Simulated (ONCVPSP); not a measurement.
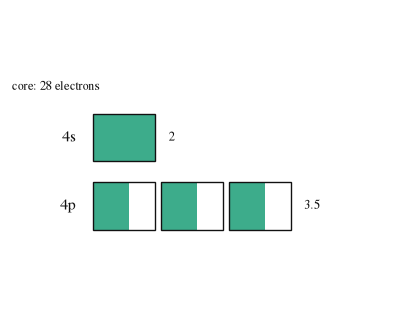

The valence shells of the reference configuration: a box for each of the 2l + 1 orbitals, shaded by the share of the shell that is filled, with the electron count at the right.

# Pseudopotential generation for Se

System: selenium (Se, Z = 34), core [Ar] 3d10, reference valence 4s2 4p3.5 (an ion of charge +0.5), valence charge 6.
Method: ONCV potential, PBEsol, scalar-relativistic, made with ONCVPSP 4.0.1.

### The input
```
# ATOM AND REFERENCE CONFIGURATION
# atsym  z   nc   nv     iexc    psfile
  Se 34.00    6    2  -116133      upf
#
#   n    l    f
    1    0    2.00
    2    0    2.00
    2    1    6.00
    3    0    2.00
    3    1    6.00
    3    2   10.00
    4    0    2.00
    4    1    3.50
#
# PSEUDOPOTENTIAL AND OPTIMIZATION
# lmax
    1
#
#   l,   rc,      ep,       ncon, nbas, qcut
    0    1.45    0.00    4    8    5.50
    1    1.50    0.00    4    7    5.90
#
# LOCAL POTENTIAL
# lloc, lpopt,  rc(5),   dvloc0
    4    5    1.15    4.00
#
# VANDERBILT-KLEINMAN-BYLANDER PROJECTORs
# l, nproj, debl
    0    3    3.10
    1    1    2.50
#
# MODEL CORE CHARGE
# icmod, fcfact, rcfact
    1    0.20    0.00
#
# LOG DERIVATIVE ANALYSIS
# epsh1, epsh2, depsh
   -2.00    5.00    0.02
#
# OUTPUT GRID
# rlmax, drl
    6.00    0.01
#
# TEST CONFIGURATIONS
# ncnf
    4
# nvcnf
#   n    l    f
    2
    4    0    2.00
    4    1    4.00
#
    2
    4    0    2.00
    4    1    3.00
#
    2
    4    0    2.00
    4    1    2.00
#
    2
    4    0    0.00
    4    1    6.00
#
```

Run as:
```bash
oncvpsp.x < Se.dat > Se.out
```

### Log (extracts)
```
ONCVPSP  (Optimized Norm-Conservinng Vanderbilt PSeudopotential)
scalar-relativistic version 4.0.1

#   n    l    f        energy (Ha)
    1    0    2.00    -4.5938127E+02
    2    0    2.00    -5.9202683E+01
    2    1    6.00    -5.2109278E+01
    3    0    2.00    -8.0150639E+00
    3    1    6.00    -5.7977665E+00
    3    2   10.00    -2.1359693E+00
    4    0    2.00    -8.0508402E-01
    4    1    3.50    -3.9672557E-01

Reference configufation results
  iterations    24
  all-electron total energy (Ha)   -2.42814378D+03

Begin loop to  construct optimized pseudo wave functions
and semi-local pseudopoentials for all angular momenta

   Wellstate for l =  0  n =  6
     eigenvalue =   2.2949
     asymptotic potential =   2.7949
     half-point radius =  3.2815

   Wellstate for l =  0  n =  7
     eigenvalue =   5.3949
     asymptotic potential =   5.8949
     half-point radius =  3.0329

Calculating optimized projector #   1

 for l=   0

    Fraction of norm inside rc  0.336398
    Optimizing pswf for qcut=   5.49 a_B^-1,  ecut=  15.08 Ha
    Residual kinetic energy error=  6.71D-05 Ha
 ERROR pspot:  first pseudo wave function has node,          program will stop
 ERROR pspot: try changing psp parameters for this l
```

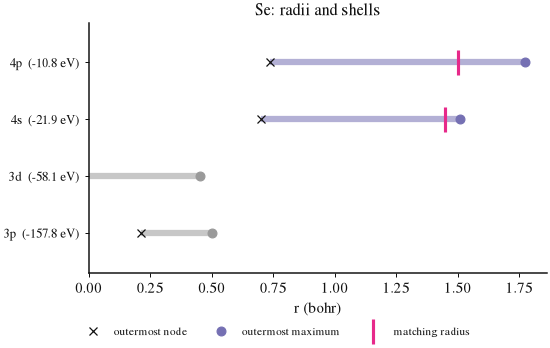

Outer shells of the all-electron reference atom: each bar runs from the outermost node (or the nucleus) to the outermost maximum of u(r); the tick is the radius chosen for the pseudo-wave. Shells without a tick have no pseudo-wave of their own. Levels, nodes and maxima are from ld1.x, scalar-relativistic.

- Radii against the shells: 4s: 1.45 bohr, between node and maximum; 4p: 1.50 bohr, between node and maximum.

### Outcome

- outcome: ended with an error
- hardware: 1 CPU thread, shared host

### What went wrong

The generator stopped with the message “ERROR pspot: first pseudo wave function has node, program will stop”. In words: the optimised pseudo-wave of the first projector has a node, so the radial equation cannot be inverted for a potential. It was at work on the s channel when it stopped.

The ONCVPSP run behind this lasted 0.34 s of wall time on one thread (processor not recorded).
